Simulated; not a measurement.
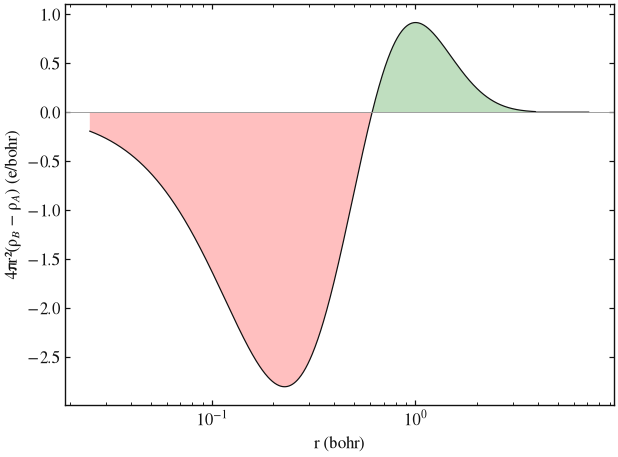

Two nuclei with the same 2 electrons, 1s2, were computed: Be²⁺; He. Level of theory: non-relativistic Kohn-Sham, LDA (Slater exchange, VWN5 correlation), spin-polarised, spherical densities, point nucleus. Computed with the in-house radial solver.

The plot shows the radial density of run B less that of run A; on the logarithmic r axis, areas aren't charges.

### Assign A and B and describe the change of the density.

A is Be²⁺; B is He. B holds 0.96 electrons more than A where the difference is positive (most at r = 1.0 bohr) and 0.96 electrons fewer where it is negative (most at r = 0.23 bohr), with no net change. The larger nuclear charge draws every shell in.

Run times: of two timed runs behind this, the shorter needed 0.14 s of wall time and the longer 0.21 s, on one thread (processor not recorded).
